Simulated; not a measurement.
# RbH (model cell, started as zinc blende): from the cell to its phonons, part 2 of 3

Aim: the vibrations of RbH (model cell, started as zinc blende), their spectra, and whether the structure is stable.

DFT PBE, scalar-relativistic, plane waves, PAW; PAW set soft_1.

So far. Step 4 (Relaxing to small forces for the phonons): The forces vanish by symmetry and the pressure is 0.001 GPa, within the tolerances set. The cell now holds 35.84 Å³/atom. The relaxed cell has a = 6.594 Å (conventional setting).

The structure was built from a prototype and need not be the compound's stable phase.

## (5) Linear response at the zone centre

The zone centre comes first: it holds the modes that light can see, as far as symmetry allows. The response to a homogeneous field gives the Born charges and the dielectric tensor, and its change with displacement the Raman tensors.

Contents of input.yaml:

```yaml
crystal:
  lattice:
    - [0.0, 3.2970714613, 3.2970714613]
    - [3.2970714613, 0.0, 3.2970714613]
    - [3.2970714613, 3.2970714613, 0.0]
  atoms:
    - { symbol: Rb, position: [0.0, 0.0, 0.0] }
    - { symbol: H, position: [0.25, 0.25, 0.25] }
kpoints:
  mp_grid: { grid: [8, 8, 8] }
hamiltonian:
  xc: pbe
  pseudopotentials: { kind: paw, paw: { folder: soft_1 } }
scf:
  occupations: { method: fixed }
output:
  eigenvalues: true
phonons:
  method: dfpt
  dielectric: true
  rigid_motions: translations
  raman: true
```

Launch:

```bash
> dft run input.yaml --threads 4 --pin off --max-ram 10240MiB --backend cpu --events-out ev --progress --plain --runs-dir out
```

Numbers of over 12 decimals in the logs are rounded to 6 here.

What it wrote:

```text
[...]
Crystal: 2 atoms, lattice volume = 71.683 Å³
Basis set: ecut = 420 eV, 1411 PW (Γ), exchange–correlation on 64×64×64 points (8 copies of the dense FFT grid, shifted against one another)
Bands: 9, of which v1, the nominal top of the filled ones, is band 5 counted from 1 (4 counted from 0)
Symmetry: 24 space group operations
k-points: 95 of 512 (irreducible under 4 space group operations, time reversal used)
[...]
SCF iter   1: F=—  HF=-3284.047138 eV  |F-HF|=—  |Δ(HF+E_count)|=         —  Δρ=3.93e-2  dr2=1.87e0  ethr=3.10e-3  ⟨swp⟩=5.2  Hψ=5429  notcnv=0  defer=174
[...]
SCF iter   8: F=-3283.439591 eV  HF=-3283.439591 eV  |F-HF|=8.64e-12  |Δ(HF+E_count)|=  3.01e-10  Δρ=1.04e-7  dr2=7.60e-12  ethr=1.00e-12  ⟨swp⟩=11.7  Hψ=6504  notcnv=0
SCF 1 converged in 8 iterations: F = -3283.439591 eV  dr2 = 7.60e-12
[...]
DFPT response loops at Γ: preconditioner auto → none (the input reference at scf.mixing.eps_inf says where Resta's filter doesn't serve); β = 0.50; Broyden in place of MSR1
── the response to a field inside a basis, on 8×8×8 k-points: an SCF that follows is theirs, and a resumed run solves both again ──
Bands: 6, of which v1, the nominal top of the filled ones, is band 5 counted from 1 (4 counted from 0)
k-points: 60 of 512 (irreducible under 6 space group operations, time reversal used)
[...]
Eigensolver: Dense (60 Hₖ)
SCF iter   1: F=—  HF=-3283.439353 eV  |F-HF|=—  |Δ(HF+E_count)|=         —  Δρ=1.15e-4  dr2=1.62e-6  ethr=1.00e-1
[...]
SCF iter   4: F=-3283.439357 eV  HF=-3283.439357 eV  |F-HF|=8.73e-11  |Δ(HF+E_count)|=   7.02e-9  Δρ=4.38e-7  dr2=8.42e-11  ethr=8.58e-11
SCF 1 converged in 4 iterations: F = -3283.439357 eV  dr2 = 8.42e-11
[...]
SCF converged after 8 iterations
Free energy (F): -3283.439591 eV
[...]
Internal energy: -3283.439591 eV  (E = F + TS)
E sigma→0 (E₀):  -3283.439591 eV
Fermi energy:    0.731814 eV
[...]
--- Band table (eV; the first three rows and the last of 95) ---
[...]
--- Phonons (Γ-DFPT): 2 representative perturbations + reference, on 95 of 512 k-points (Σ response iterations 7) ---
  k mesh reduced under 4 symmetry operations, with k and −k counted as one. Each operation leaves every solved perturbation unchanged. A smaller set is not considered because the run solves the response to a homogeneous field
  ASR residual: 2.509e-4 → 0.000e0 eV/Å²; symmetrization residual: 1.700e-7 eV/Å²
  ASR residual per site (eV/Å²): 2.51e-4 4.18e-5
  Γ frequencies (cm⁻¹): 0.00 0.00 0.00 477.84 477.84 477.84
  ε∞ (high-frequency dielectric tensor):
        2.373460     0.000000    -0.000000
       -0.000000     2.373460    -0.000000
        0.000000     0.000000     2.373460
  ε⁰ (static dielectric tensor: ions relaxed, cell fixed):
        5.150905    -0.000000    -0.000000
       -0.000000     5.150905    -0.000000
       -0.000000    -0.000000     5.150905
  ε⁰ − ε∞ (ionic part):
        2.777445    -0.000000    -0.000000
       -0.000000     2.777445    -0.000000
       -0.000000    -0.000000     2.777445
  softest optical mode at Γ: 477.84 cm⁻¹; the repairs (sum rule, projections) moved no ω² at Γ by more than (3.40 cm⁻¹)²
  Born effective charges Z* (e; rows j = field, columns β = displacement):
    site 0:
         0.95937    0.00000   -0.00000
        -0.00000    0.95937   -0.00000
        -0.00000   -0.00000    0.95937
    site 1:
        -0.95937   -0.00000    0.00000
         0.00000   -0.95937    0.00000
         0.00000    0.00000   -0.95937
  Z* charge neutrality: 3.842e-5 e pre-enforcement
  k-mesh period / interband length: 37.3 Å / 1.08 Å = 34.66 at k = (0.0000, 0.0000, -0.5000), direct gap 3.916 eV — 14 or more, which is no proof of convergence
  Raman tensors (in the event stream and the table raman_tensors.tsv): an entry may err by 3.3e-3 Å², one of the second-order susceptibility by 3.6e-2 pm/V (basis, points and sum rule); their sum over the sites missed zero by 2.030e-5 Å² ahead of its enforcement
  optical modes at Γ without the LO–TO term, one row a degenerate level:
      ω (cm⁻¹)  modes    IR ((D/Å)²/amu)  static Raman (Å⁴/amu)  depolarisation
        477.84      3            63.9422                27.5175           0.750
  optical modes at Γ + LO–TO along q̂ = [1.0000, 0.0000, 0.0000]:
      ω (cm⁻¹)  modes    IR ((D/Å)²/amu)  static Raman (Å⁴/amu)  depolarisation
        477.84      2            42.6281                18.3450           0.750
        703.94      1            21.3141                 0.7166           0.750
  optical modes at Γ + LO–TO along q̂ = [0.0000, 1.0000, 0.0000]:
      ω (cm⁻¹)  modes    IR ((D/Å)²/amu)  static Raman (Å⁴/amu)  depolarisation
        477.84      2            42.6281                18.3450           0.750
        703.94      1            21.3141                 0.7166           0.750
  optical modes at Γ + LO–TO along q̂ = [0.0000, 0.0000, 1.0000]:
      ω (cm⁻¹)  modes    IR ((D/Å)²/amu)  static Raman (Å⁴/amu)  depolarisation
        477.84      2            42.6281                18.3450           0.750
        703.94      1            21.3141                 0.7166           0.750
```

Elapsed: 22 s, on 4 threads of Intel Xeon Platinum 8488C (Sapphire Rapids), shared host; peak memory 0.77 GiB.

Numbers from this step:

| Quantity | Value |
| --- | --- |
| sum-rule residual before enforcement | 2.51e-4 eV/Å² |
| miss of the charge sum rule | 3.84e-5 e |
| point group | -43m |
| highest optical mode at the zone centre (no LO-TO term) | 477.8 cm⁻¹ |
| lowest optical zone-centre mode | 477.8 cm⁻¹ |
| mean high-frequency dielectric constant | 2.373 |
| largest Born charge (third of the trace) | 0.9594 e |
| mean static dielectric constant | 5.151 |
| top of the zone-centre spectrum with the field | 703.9 cm⁻¹ |

Without the LO-TO term. Patterns of degenerate modes are one choice out of their space. Modes at Γ, with each element's share of the kinetic energy:

| mode | frequency (cm⁻¹) | symmetry | Rb % | H % |
| --- | --- | --- | --- | --- |
| 1 | 0.0 | acoustic | 99 | 1 |
| 2 | 0.0 | acoustic | 99 | 1 |
| 3 | 0.0 | acoustic | 99 | 1 |
| 4 | 477.8 | T2 | 1 | 99 |
| 5 | 477.8 | T2 | 1 | 99 |
| 6 | 477.8 | T2 | 1 | 99 |

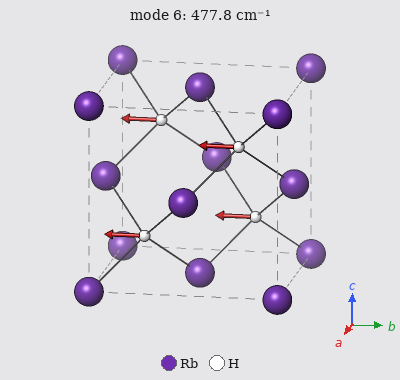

Displacement patterns of mode 6 at Γ; arrows are exaggerated. Bonds to atoms that aren't drawn are left out. Some periodic images of atoms are drawn too.

Optical modes at the zone centre, without and with the macroscopic field of the longitudinal modes; each column is sorted by frequency, so a row need not hold one and the same mode. Modes with and without the field, by row:

| rank among optical modes | no field (cm⁻¹) | q along (1, 0, 0) (cm⁻¹) |
| --- | --- | --- |
| 1 | 477.8 | 477.8 |
| 2 | 477.8 | 477.8 |
| 3 | 477.8 | 703.9 |

Born charge (rows field, columns displacement) (e), principal values of the symmetric part by kind of site:

| atom | atoms with these values | low | middle | high | mean |
| --- | --- | --- | --- | --- | --- |
| Rb1 | 1 | 0.9594 | 0.9594 | 0.9594 | 0.9594 |
| H2 | 1 | -0.9594 | -0.9594 | -0.9594 | -0.9594 |

In full for Rb1:

```
0.9594 0.0000 0.0000
0.0000 0.9594 0.0000
0.0000 0.0000 0.9594
```

High-frequency dielectric tensor:

```
2.37 0.00 0.00
0.00 2.37 0.00
0.00 0.00 2.37
```

Static dielectric tensor (ions relaxed, fixed cell):

```
5.15 0.00 0.00
0.00 5.15 0.00
0.00 0.00 5.15
```

Transverse modes. Lines of the infrared spectrum (strongest = 100):

| position (cm⁻¹) | label | relative intensity |
| --- | --- | --- |
| 478 | T2 | 100 |

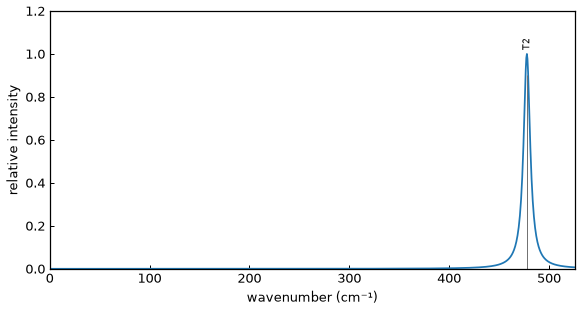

The infrared spectrum, broadened with Lorentzians of width 8 cm⁻¹; bars mark the lines.

Activity x (w_L - w)^4 (n + 1)/w, 532 nm, 300 K; modes without the macroscopic field alone. Lines of the Raman spectrum (strongest = 100):

| position (cm⁻¹) | label | relative intensity |
| --- | --- | --- |
| 478 | T2 | 100 |

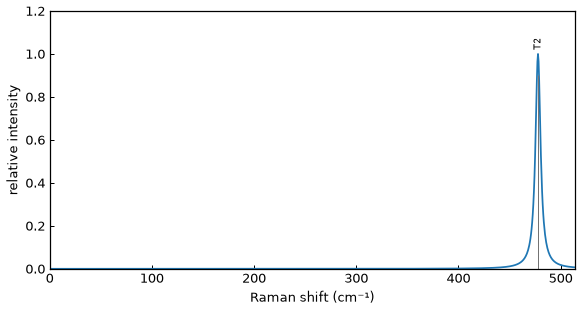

The Raman spectrum, broadened with Lorentzians of width 6 cm⁻¹; bars mark the lines.

Static second-order susceptibility (pm/V), twice the coefficient d of second-harmonic generation. Second order susceptibility, by row:

| field along | xx | yy | zz | yz | xz | xy |
| --- | --- | --- | --- | --- | --- | --- |
| x | 0 | 0 | 0 | 7.25 | 0 | 0 |
| y | 0 | 0 | 0 | 0 | 7.25 | 0 |
| z | 0 | 0 | 0 | 0 | 0 | 7.25 |

Before it was imposed, the acoustic sum rule was missed by 2.5e-4 eV/Å² and the charge sum rule by 3.8e-5 e. Small misses are needed for a sound result but don't prove that mesh and cutoff are converged. The lowest optical mode is real, 478 cm⁻¹.

## (6) Response at finite wavevector

Stability and thermal properties need the whole zone. Linear response on a 4×4×4 q mesh gives force constants as far as a supercell of that size would, and the tensors from the zone-centre run are typed in so that the long-range dipole term is interpolated apart.

input.yaml, the sections that differ from step 5:

```yaml
phonons:
  method: dfpt
  qmesh: [4, 4, 4]
  temperatures: { t_max: 1000, t_step: 50 }
  qpath:
    path:
      - [[0.0, 0.0, 0.0], [-0.5, -0.5, 0.0], [-0.375, -0.375, 0.25]]
      - [[-0.375, 0.0, 0.375], [0.0, 0.0, 0.0], [0.0, 0.0, 0.5], [-0.5, -0.25, 0.25], [-0.5, -0.5, 0.0]]
    npoints: 10
  non_analytic_term:
    high_frequency_dielectric_tensor: [[2.3735, 0.0, 0.0], [0.0, 2.3735, 0.0], [0.0, 0.0, 2.3735]]
    born_effective_charges:
      - { species: Rb, tensor: [[0.9594, 0.0, 0.0], [0.0, 0.9594, 0.0], [0.0, 0.0, 0.9594]] }
      - { species: H, tensor: [[-0.9594, 0.0, 0.0], [0.0, -0.9594, 0.0], [0.0, 0.0, -0.9594]] }
    source: "zone-centre run at this cell"
# crystal, kpoints, hamiltonian, scf, output: as in step 5
```

What it wrote:

```text
Warning: phonons: the dynamical matrix that this run interpolates holds no multipole term above the dipole-dipole one, and a site of this crystal is no centre of inversion, so its interpolated transverse optical and acoustic branches and sound speeds can stay off near Gamma, and the density of states and the thermodynamics with them. What a run solves at a wave vector of phonons.qpoints, Gamma apart, where the deck admits one, is free of this, and under fd what a larger phonons.supercell samples
[...]
Crystal: 2 atoms, lattice volume = 71.683 Å³
Basis set: ecut = 420 eV, 1411 PW (Γ), exchange–correlation on 64×64×64 points (8 copies of the dense FFT grid, shifted against one another)
Bands: 9, of which v1, the nominal top of the filled ones, is band 5 counted from 1 (4 counted from 0)
Symmetry: 24 space group operations
k-points: 29 of 512 (time reversal used)
[...]
SCF iter   1: F=—  HF=-3284.047147 eV  |F-HF|=—  |Δ(HF+E_count)|=         —  Δρ=3.93e-2  dr2=1.87e0  ethr=3.10e-3  ⟨swp⟩=5.2  Hψ=1663  notcnv=0  defer=50
[...]
SCF iter   8: F=-3283.439591 eV  HF=-3283.439591 eV  |F-HF|=1.00e-11  |Δ(HF+E_count)|=  3.14e-10  Δρ=1.08e-7  dr2=8.12e-12  ethr=1.00e-12  ⟨swp⟩=9.8  Hψ=2073  notcnv=0
SCF 1 converged in 8 iterations: F = -3283.439591 eV  dr2 = 8.12e-12
[...]
NSCF: frozen V_eff on 29 k-points
[...]
DFPT response loops at q = (0, 0, 0) (fractional): preconditioner auto → none (the input reference at scf.mixing.eps_inf says where Resta's filter doesn't serve); β = 0.50; Broyden in place of MSR1
[...]
SCF converged after 8 iterations
Free energy (F): -3283.439591 eV
[...]
Internal energy: -3283.439591 eV  (E = F + TS)
E sigma→0 (E₀):  -3283.439591 eV
Fermi energy:    0.731814 eV
[...]
--- Band table (eV; the first three rows and the last of 29) ---
[...]
--- Phonons (Γ-DFPT): 2 representative perturbations + reference (Σ response iterations 7) ---
  ASR residual: 2.686e-4 → 0.000e0 eV/Å²; symmetrization residual: 1.690e-7 eV/Å²
  ASR residual per site (eV/Å²): 2.69e-4 4.42e-5
  Γ frequencies (cm⁻¹): 0.00 0.00 0.00 477.84 477.84 477.84
--- Phonons (arbitrary-q DFPT): 8 irreducible q on the 4×4×4 mesh ---
  q = [0.0000, 0.0000, 0.0000] (star 1, of the zone-centre solve; hermiticity 4.04e-7, symmetrization 3.19e-14): -0.00 -0.00 0.00 477.84 477.84 477.84
  q = [0.0000, 0.0000, 0.2500] (star 8, 2 solved perturbations on 288 of 512 k-point pairs; hermiticity 1.57e-7, symmetrization 3.54e-9): 19.72 19.72 57.40 478.31 478.31 684.56
[...]
q = [0.0000, 0.2500, 0.2500] (star 6, 4 solved perturbations in 528 linear systems a pass and spin channel, the states on 164 of 512 k-point pairs; hermiticity 4.42e-7, symmetrization 1.42e-8): 34.97 34.97 52.45 484.15 484.15 689.14
[...]
sum rule: each row above includes the acoustic sum rule's correction from the zone centre's row sums; it moved no ω² by more than (3.45 cm⁻¹)²
  mesh force constants: q→R imaginary residual 1.11e-18; ASR residual 2.686e-4 → 0.000e0 eV/Å²; symmetrization residual 8.882e-16 eV/Å²
  interpolated dispersion: 63 rows × 6 modes
  density of states and harmonic sums: on the 16×16×16 q-mesh, interpolated from the force constants of a 4×4×4 supercell (with the dipole–dipole term of supplied tensors)
  largest difference from the sums on the solved wave vectors: F 1.31e-2 eV, S 1.71e-5 and C_V 3.93e-6 eV/K
  zero-point energy: 0.112014 eV/cell   skipped modes (ω ≤ 0): 3   left out of the sums: 1.22e-4 of the cell's modes: C_V's classical limit lies that fraction below 3 k_B per atom; for a crystal, a wire or a layer, F and S can be off by more, and a phonons.interpolated_qmesh denser along its periods is the remedy for the sampling
```

The job ended after 39 s (4 threads; peak memory 1.1 GiB).

Numbers from this step:

| Item | Value |
| --- | --- |
| sum-rule residual before enforcement | 2.69e-4 eV/Å² |
| lowest frequency on the path | 0 cm⁻¹ |
| highest frequency on the path or at a solved wavevector | 703.9 cm⁻¹ |
| mean frequency | 301.2 cm⁻¹ |
| Debye temperature (second moment) | 734 K |
| logarithmic mean frequency | 161.5 cm⁻¹ |
| lowest mode on the q mesh (acoustic modes at Γ apart) | 19.72 cm⁻¹ |
| zero-point energy per atom | 56.01 meV |
| heat capacity at 300 K | 19.61 J/(mol atoms K) |
| vibrational entropy at 300 K | 34.46 J/(mol atoms K) |
| edges of the widest gap between branches, on path and mesh | 85.9, 477.8 cm⁻¹ |

Frequencies (cm⁻¹) solved at each irreducible wavevector; negative means imaginary. Frequencies by wavevector, by row:

| q in reciprocal lattice units | star | mode 1 | mode 2 | mode 3 | mode 4 | mode 5 | mode 6 |
| --- | --- | --- | --- | --- | --- | --- | --- |
| 0 0 0 | 1 | 0 | 0 | 0 | 477.8 | 477.8 | 477.8 |
| 0 0 0.25 | 8 | 19.7 | 19.7 | 57.4 | 478.3 | 478.3 | 684.6 |
| 0 0 -0.5 | 4 | 28 | 28 | 85.9 | 478.9 | 478.9 | 663.4 |
| 0 0.25 0.25 | 6 | 35 | 35 | 52.5 | 484.1 | 484.1 | 689.1 |
| 0 0.25 -0.5 | 24 | 41.5 | 55.4 | 76.6 | 484.2 | 523.4 | 647 |
| 0 0.25 -0.25 | 12 | 30 | 56.1 | 71 | 478.4 | 531.2 | 644.1 |
| 0 -0.5 -0.5 | 3 | 51 | 51 | 80.4 | 489.4 | 489.4 | 672 |
| 0.25 -0.5 -0.25 | 6 | 59.7 | 67.9 | 68.6 | 492.7 | 560.4 | 612.9 |

Interpolated from a 4×4×4 q mesh, with the LO-TO term (at Γ the limit along the path; where Γ stands inside the path, tables give the limit on arrival). The phonon branches at the labelled points (cm⁻¹):

| point | branch 1 | branch 2 | branch 3 | branch 4 | branch 5 | branch 6 |
| --- | --- | --- | --- | --- | --- | --- |
| Γ | 0 | 0 | 0 | 478 | 478 | 704 |
| X | 51 | 51 | 80 | 489 | 489 | 672 |
| U | 45 | 69 | 74 | 484 | 540 | 635 |
| jump to K | 45 | 69 | 74 | 484 | 540 | 635 |
| Γ | 0 | 0 | 0 | 478 | 478 | 704 |
| L | 28 | 28 | 86 | 479 | 479 | 663 |
| W | 60 | 68 | 69 | 493 | 560 | 613 |
| X | 51 | 51 | 80 | 489 | 489 | 672 |

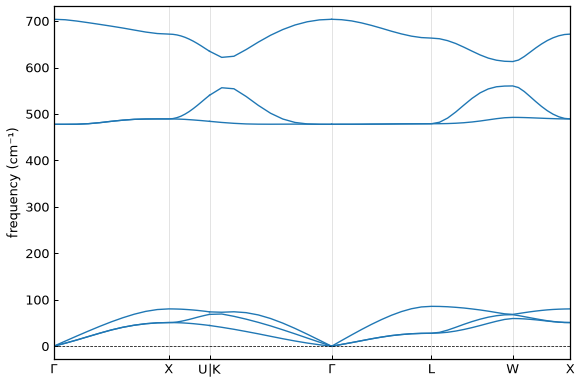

Phonon branches along the path.

The phonon density of states has structure finer than the step of the table below, so its rows give means over 50 cm⁻¹, whole bins alone (the curve runs from 5 to 705 cm⁻¹). Peaks (cm⁻¹: height): 45.0: 0.0582, 75.0: 0.06, 485.0: 0.0845, 655.0: 0.0170.

Tetrahedra on a 16×16×16 mesh, mean over bins of 10 cm-1. Interpolated from a 4×4×4 q mesh. The phonon density of states by wavenumber; means over each step:

| wavenumber (cm⁻¹) | phonon density of states (1/cm⁻¹/cell) |
| --- | --- |
| 50 | 0.0471 |
| 100 | 0.00800 |
| 150 | 0 |
| 200 | 0 |
| 250 | 0 |
| 300 | 0 |
| 350 | 0 |
| 400 | 0 |
| 450 | 0.00307 |
| 500 | 0.0303 |
| 550 | 0.00666 |
| 600 | 0.00152 |
| 650 | 0.0146 |

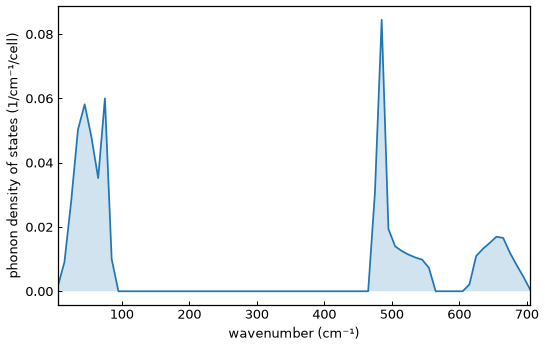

Phonon density of states against wavenumber.

(Part 2 of 3 ends here.)

[Logs are printed without paths, hosts, clocks, repeated set-up lines and the standing remarks that a program may print on its own settings, such as how far it seeks lower states.]

[Hosts, paths, dates, database ids (printed as entryN), source tags and the programs' standing remarks are cut or masked in the printed files.]
